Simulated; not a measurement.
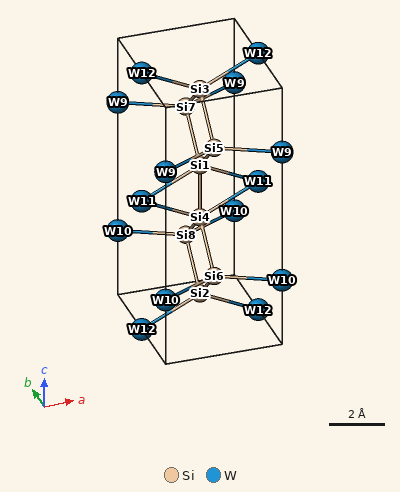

The structure as given in the input (ball-and-stick view of the cell of the calculation, seen at an oblique angle; atoms are numbered from 1 in the order of the input). Near neighbours in the crystal (not all of them lie inside the picture): Si has 3 Si at 2.20 to 2.28 Å and 2 W at 2.52 Å; W has 4 Si at 2.52 Å.

**Run report: WSi2, single-point calculation**

The run: single-point calculation of WSi2 (P4/mmm, 12 atoms in the cell). Method and program: DFT PBE, scalar-relativistic, plane waves, PAW, no spin polarisation.

The structure was made by a generator, so it may or may not be a known phase. Figures and captions count atoms from 1; the log counts them from 0 in places.

## Input file
```yaml
crystal:
  lattice:
    - [0.0, 0.0, -4.5267864479]
    - [0.0, -5.4300308662, 0.0]
    - [-10.8600617324, 0.0, 0.0]
  atoms:
    - { symbol: Si, position: [0.5, 0.5, 0.6015046176] }
    - { symbol: Si, position: [0.5, 0.5, 0.1015046176] }
    - { symbol: Si, position: [0.5, 0.5, 0.8984953824] }
    - { symbol: Si, position: [0.5, 0.5, 0.3984953824] }
    - { symbol: Si, position: [0.5, 0.2030092353, 0.75] }
    - { symbol: Si, position: [0.5, 0.2030092353, 0.25] }
    - { symbol: Si, position: [0.5, 0.7969907647, 0.75] }
    - { symbol: Si, position: [0.5, 0.7969907647, 0.25] }
    - { symbol: W, position: [0.0, 0.0, 0.75] }
    - { symbol: W, position: [0.0, 0.0, 0.25] }
    - { symbol: W, position: [0.0, 0.5, 0.5] }
    - { symbol: W, position: [0.0, 0.5, 0.0] }
basis:
  ecutwfc: 420
kpoints:
  mp_grid: { grid: [6, 4, 2] }
hamiltonian:
  xc: pbe
scf:
  occupations: { method: gaussian, width: 0.2 }
  lower_state_search: "off"
output:
  forces: true
  stress: true
  eigenvalues: true
```

Hardware: 1 thread of AMD EPYC (Zen 5), 192 GiB of memory available, shared host.

Launched with:
```bash
dft run input.yaml --threads 1 --pin off --max-ram 2560MiB --backend cpu --events-out ev --progress --plain --runs-dir out
```

## The program's output
```
Engine: dft, x86_64-unknown-linux-gnu
Pseudopotentials: kind: paw
Pseudopotential: Si, paw, valence charge 4, recommended cutoff 420 eV (normal), Si.paw
Pseudopotential: W, paw, valence charge 14, recommended cutoff 420 eV (normal), W.paw
Functional definition: PBE
  parameter kappa = 0.804
  parameter beta = 0.06672455060314922
  exchange = pbe_x(kappa = kappa, mu = beta*pi^2/3)
  correlation = pbe_c(beta = beta)
Crystal: 12 atoms, lattice volume = 266.947 Å³
Basis set: ecut = 420 eV, 5241 PW (Γ), exchange–correlation on 64×80×150 points (8 copies of the dense FFT grid, shifted against one another)
Bands: 56, of which v1, the nominal top of the filled ones, is band 44 counted from 1 (43 counted from 0)
Symmetry: 16 space group operations
Space group: P4/mmm (ITA 123), of the structure as read, at distance tolerance 6.4e-5 Å
k-points: 24 of 48
Non-local potential: Si, projectors of the file, l = 0: 2, l = 1: 2, l = 2: 2
Non-local potential: W, projectors of the file, l = 0: 3, l = 1: 2, l = 2: 2, l = 3: 1
PAW form: soft (Blöchl's): semilocal exchange-correlation on the pseudo side does not see the compensation charge
PAW one-centre angular grid: Si, 110 points (default); XC on 64 Gauss nodes
PAW one-centre angular grid: W, 590 points (default); XC on 64 Gauss nodes
Initial density: superposition of atomic densities (neutral atoms: chi_scale 0, normalization atom), corrected by the library's trained network
Initial wavefunctions: pseudopotential atomic-orbital guess
Functional: x = pbe(κ = 0.804, μ = 0.2195149727645171), c = pbe(β = 0.06672455060314922)
SCF iter   1: F=—  HF=-46607.473374 eV  |F-HF|=—  |Δ(HF+E_count)|=         —  Δρ=1.04e-2  dr2=3.04e-1  ethr=1.77e-3  ⟨swp⟩=7.7  Hψ=6051  notcnv=0
preconditioner: auto → LDOS  [metal: Δε(μ)=0.071 eV  Ē_g=5.017 eV  σ=0.200 eV  W_gap=0.20  n_scr=54 (ndim 8)  ℏωp=17.0 eV  f_vac=0.029  D(μ)=8.77/eV (n_scr^D=62)  β→1.0]
SCF iter   2: F=—  HF=-46607.450197 eV  |F-HF|=—  |Δ(HF+E_count)|=   2.32e-2  Δρ=8.13e-3  dr2=1.80e-1  ethr=3.45e-4  ⟨swp⟩=2.3  Hψ=2646  notcnv=0  defer=1
SCF iter   3: F=—  HF=-46607.403182 eV  |F-HF|=—  |Δ(HF+E_count)|=   4.70e-2  Δρ=1.04e-3  dr2=5.34e-3  ethr=2.04e-4  ⟨swp⟩=2.1  Hψ=1905  notcnv=0  defer=1
SCF iter   4: F=—  HF=-46607.403117 eV  |F-HF|=—  |Δ(HF+E_count)|=   6.56e-5  Δρ=3.92e-4  dr2=9.20e-4  ethr=6.07e-6  ⟨swp⟩=2.0  Hψ=1969  notcnv=0  defer=1
SCF iter   5: F=—  HF=-46607.403017 eV  |F-HF|=—  |Δ(HF+E_count)|=   1.00e-4  Δρ=1.21e-4  dr2=4.17e-5  ethr=1.05e-6  ⟨swp⟩=2.0  Hψ=1869  notcnv=0  defer=1
SCF iter   6: F=—  HF=-46607.402788 eV  |F-HF|=—  |Δ(HF+E_count)|=   2.29e-4  Δρ=2.46e-5  dr2=1.35e-6  ethr=4.74e-8  ⟨swp⟩=2.1  Hψ=1996  notcnv=0
SCF iter   7: F=—  HF=-46607.402789 eV  |F-HF|=—  |Δ(HF+E_count)|=   1.38e-6  Δρ=6.13e-6  dr2=1.47e-7  ethr=1.53e-9  ⟨swp⟩=2.0  Hψ=2040  notcnv=0
SCF iter   8: F=-46607.402789 eV  HF=-46607.402789 eV  |F-HF|=3.65e-9  |Δ(HF+E_count)|=   6.37e-8  Δρ=1.51e-6  dr2=6.76e-9  ethr=1.14e-10  ⟨swp⟩=11.3  Hψ=5522  notcnv=0
SCF 1 converged in 8 iterations: F = -46607.402789 eV  dr2 = 6.76e-9
  greatest PAW one-centre occupation: 0.999 electrons in one spin orbital (limit 2), on the W atom at site 9 (counted from 0), in its partial waves of l = 0
SCF converged after 8 iterations
Free energy (F): -46607.402789 eV
Harris-Foulkes:  -46607.402789 eV  (|F-HF|=3.65e-9)
Internal energy: -46607.196062 eV  (E = F + TS)
E sigma→0 (E₀):  -46607.299426 eV
Entropy (-TS):   -0.206727 eV (-17.227 meV/atom)
Fermi energy:    8.099684 eV
--- Per-component energies (eV) ---
  E_band       = -1007.229654
  E_kinetic    = 2115.907676
  E_local      = -5721.465305  (includes V_loc(G=0)·N_el)
  E_nonlocal   = 222.346753
  E_hartree    = 2105.815898
  E_xc         = -1497.515284
  E_vxc        = -1313.293092  (∫ρ·V_xc dr)
  E_paw        = -38354.422033  (= ΣΔE_a)
  E_vpaw       = -522.355104  (= ΣTr[D̂ρ^β])
  E_aug_tail   = -0.000161  (compensation charges beyond the density's cutoff)
  E_ewald      = -5477.863607
  E_smearing   = -0.206727  (= −TS)
  E_closure    = 0.000000  (closes the sum)
  Σ components = -46607.402789   (vs F -46607.402789, Δ=0.00e0)
--- Forces (eV/Å), atoms counted from 1 ---
  atom   1  Si     0.04951927     0.00000000     0.00000000
  atom   2  Si     0.04951927    -0.00000000     0.00000000
  atom   3  Si    -0.04951927     0.00000000     0.00000000
  atom   4  Si    -0.04951927     0.00000000     0.00000000
  atom   5  Si     0.00000000     0.04954501    -0.00000000
  atom   6  Si     0.00000000     0.04954501     0.00000000
  atom   7  Si     0.00000000    -0.04954501    -0.00000000
  atom   8  Si     0.00000000    -0.04954501     0.00000000
  atom   9  W      0.00000000     0.00000000     0.00000000
  atom  10  W      0.00000000     0.00000000     0.00000000
  atom  11  W      0.00000000     0.00000000     0.00000000
  atom  12  W      0.00000000     0.00000000     0.00000000
  max |Σ_I F_I| component: 1.73e-18 eV/Å
--- Stress (GPa, compression-positive) ---
        0.137141       0.000000       0.000000
        0.000000       0.137105       0.000000
        0.000000      -0.000000      -0.435300
  P = ⅓ Tr σ = -0.0537 GPa (-0.537 kbar)
--- Band table (eV; the first three rows and the last of 24) ---
  k-point 0: bands = ["-65.7675", "-65.7672", "-65.7672", "-65.7668", "-30.1497", "-30.1497", "-30.1488", "-30.1486", "-30.0667", "-30.0666", "-30.0655", "-30.0655", "-29.7969", "-29.7950", "-29.7950", "-29.7930", "-3.8102", "-3.1789", "-2.0818", "-0.7704", "0.9406", "1.7213", "1.7213", "1.9056", "2.1235", "4.6054", "4.7371", "4.7592", "5.3682", "5.4140", "5.5952", "5.5952", "5.7030", "5.9914", "6.7147", "7.3201", "7.3205", "7.3560", "7.8371", "7.8516", "7.9877", "8.0766", "8.0766", "8.3243", "8.3342", "8.4585", "8.7185", "8.7760", "8.8393", "8.9289", "8.9289", "8.9377", "9.4896", "9.5093", "10.0890", "10.0993"]
  k-point 1: bands = ["-65.7674", "-65.7674", "-65.7669", "-65.7669", "-30.1493", "-30.1493", "-30.1492", "-30.1492", "-30.0661", "-30.0661", "-30.0660", "-30.0660", "-29.7964", "-29.7964", "-29.7936", "-29.7936", "-3.5745", "-3.5745", "-1.3708", "-1.3708", "1.0682", "1.0682", "1.8078", "1.8078", "3.6200", "3.6200", "4.9290", "4.9290", "5.0778", "5.0778", "5.6470", "5.6470", "6.2339", "6.2339", "6.3691", "6.3691", "7.2890", "7.2890", "7.9654", "7.9654", "8.0005", "8.0005", "8.2804", "8.2804", "8.4519", "8.4519", "8.6500", "8.6500", "9.0476", "9.0476", "9.1291", "9.1291", "9.5246", "9.5246", "10.6543", "10.6543"]
  k-point 2: bands = ["-65.7674", "-65.7672", "-65.7672", "-65.7669", "-30.1567", "-30.1493", "-30.1492", "-30.1407", "-30.0743", "-30.0661", "-30.0660", "-30.0590", "-29.7964", "-29.7950", "-29.7950", "-29.7936", "-3.5745", "-2.8792", "-2.0552", "-1.3708", "-0.5643", "1.0682", "1.8078", "3.6200", "3.6546", "4.1566", "4.5084", "4.8918", "4.9290", "5.0778", "5.6470", "6.1591", "6.2339", "6.3691", "6.8473", "7.2890", "7.4189", "7.6240", "7.6292", "7.6379", "7.9653", "8.0005", "8.0221", "8.2804", "8.3654", "8.4519", "8.4930", "8.6438", "8.6500", "9.0476", "9.1291", "9.1648", "9.4201", "9.5246", "10.3791", "10.6543"]
  k-point 23: bands = ["-65.7671", "-65.7671", "-65.7671", "-65.7671", "-30.1559", "-30.1559", "-30.1400", "-30.1400", "-30.0740", "-30.0740", "-30.0588", "-30.0588", "-29.8018", "-29.8018", "-29.8018", "-29.8018", "-2.4250", "-2.4250", "-0.9885", "-0.9885", "-0.0347", "-0.0347", "3.0955", "3.0955", "3.4267", "3.4267", "3.7601", "3.7601", "3.8385", "3.8385", "5.7155", "5.7155", "5.7725", "5.7725", "6.3594", "6.3594", "6.9905", "6.9905", "7.0742", "7.0742", "7.6220", "7.6220", "7.9012", "7.9012", "8.0584", "8.0584", "8.2940", "8.2940", "8.4051", "8.4051", "9.6125", "9.6125", "9.6284", "9.6284", "11.0281", "11.0281"]
```

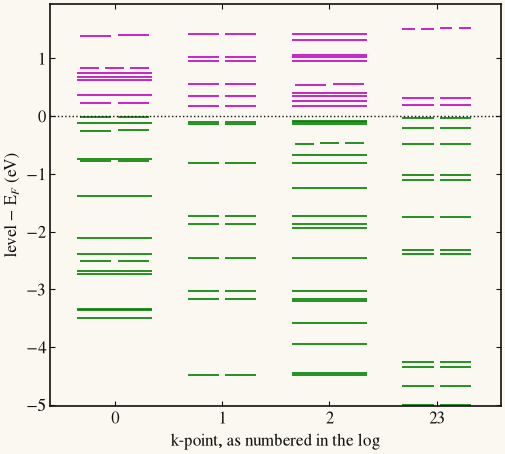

Kohn–Sham levels near the Fermi level (dotted) at the few k-points that the log prints; levels within 0.02 eV of each other stand side by side. The system is metallic on the full mesh.

## Summary

```tsv
quantity	value
outcome	converged
space group (tolerance 0.01 Å)	P4/mmm (123)
electrons treated	88
free energy	−46607.4028 eV
Fermi energy	8.100 eV
gap on the k-point mesh	none (metallic)
pressure	−0.05 GPa
largest force (length of the vector)	0.050 eV/Å
wall time	8 s
peak memory	0.65 GiB
```

## Notes

Spin–orbit coupling is left out, which matters for W.
